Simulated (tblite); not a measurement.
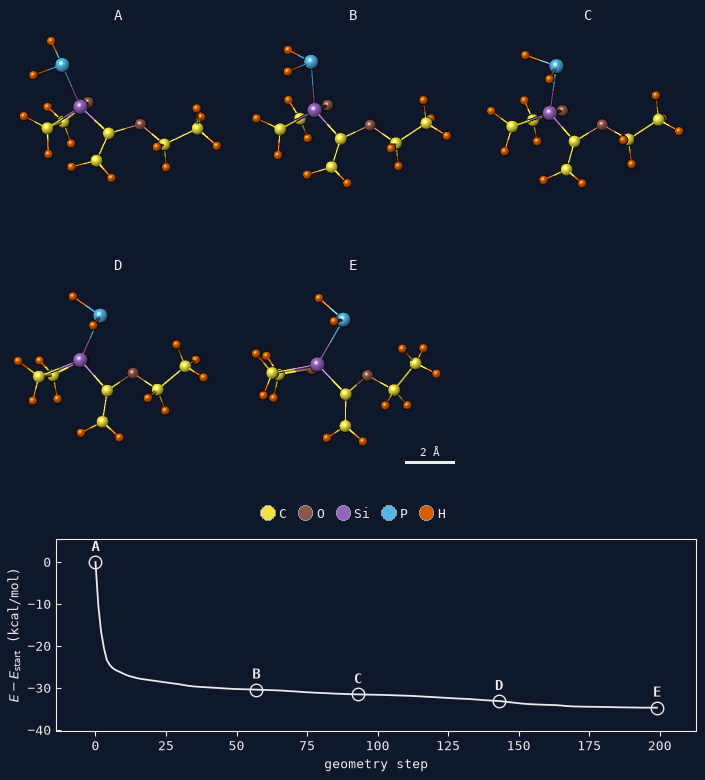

Frames of a relaxation of C6H13O2PSi, marked on the history of the run. The picture is a ball-and-stick view, seen at a tilt.

Method: tblite 0.8.0, GFN2-xTB geometry optimisation, gas phase. 

What happens along the run?

Answer. Over 199 geometry steps the energy falls by 34.7 kcal/mol. An H atom moves most after the best rigid fit: 2.75 Å. Largest moves by element: H 2.75 Å, P 2.11 Å, C 1.27 Å, O 0.88 Å, Si 0.50 Å. Some distances before and after: H–P 1.478 → 1.390 Å, H–P 1.459 → 1.380 Å, C–Si 1.853 → 1.920 Å, C–Si 1.836 → 1.897 Å. Among the angles between lasting bonds that change: C–Si–P 117.8° → 97.4°, P–Si–C 110.6° → 129.7°, O–C–Si 119.3° → 104.6°. Among other motions, torsion angles change about C–Si by about 70°. From step 0 to 57: an H atom moves most (0.83 Å), energy −30.4 kcal/mol. From step 57 to 93: an H atom moves most (1.16 Å), energy −1.13 kcal/mol. From step 93 to 143: an H atom moves most (0.93 Å), energy −1.59 kcal/mol. From step 143 to 199: an H atom moves most (0.90 Å), energy −1.58 kcal/mol.

The GFN2-xTB geometry optimisation behind this (23 atoms in its input) took 4.2 s (wall time) on one thread of Intel Xeon Platinum 8259CL, with a peak memory of 0.19 GiB. The host was shared with other jobs, which can slow a run.
